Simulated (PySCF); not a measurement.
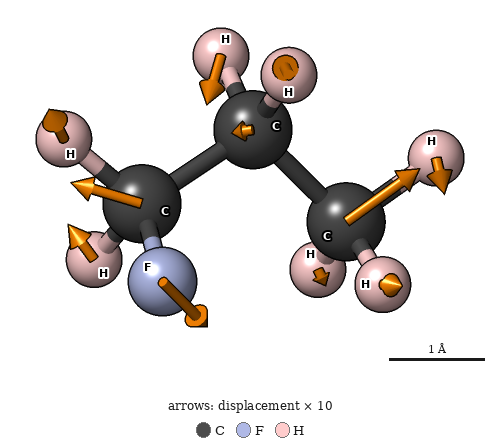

This is a relaxation of C$_{3}$H$_{7}$F. The starting structure is drawn; orange arrows show the displacements, 10 times their true length. The two geometries are superimposed by the best rigid fit.

A ball-and-stick model, seen at a tilt.

The start comes from MMFF94s. Its atoms were then displaced at random by about 0.03 Å.

The calculation used PBE0-D3(BJ)/def2-SVP geometry optimisation, gas phase in PySCF 2.14.0, density-fitted response routines. 

Q: Describe the change and its energy.

A: Over 9 geometry steps the energy falls by 0.591 eV. A C atom moves most after the best rigid fit: 0.097 Å. Largest moves by element: C 0.097 Å, F 0.096 Å, H 0.063 Å. Some distances before and after: C–H 1.207 → 1.100 Å, C–H 1.033 → 1.102 Å, C–H 1.165 → 1.104 Å, C–C 1.478 → 1.511 Å. Among the angles between lasting bonds that change: C–C–H 105.1° → 111.5°, C–C–C 107.3° → 113.1°, C–C–F 115.8° → 110.4°. Cost: 21 s on 1 thread of Intel(R) Xeon(R) Platinum 8488C, on a shared host.
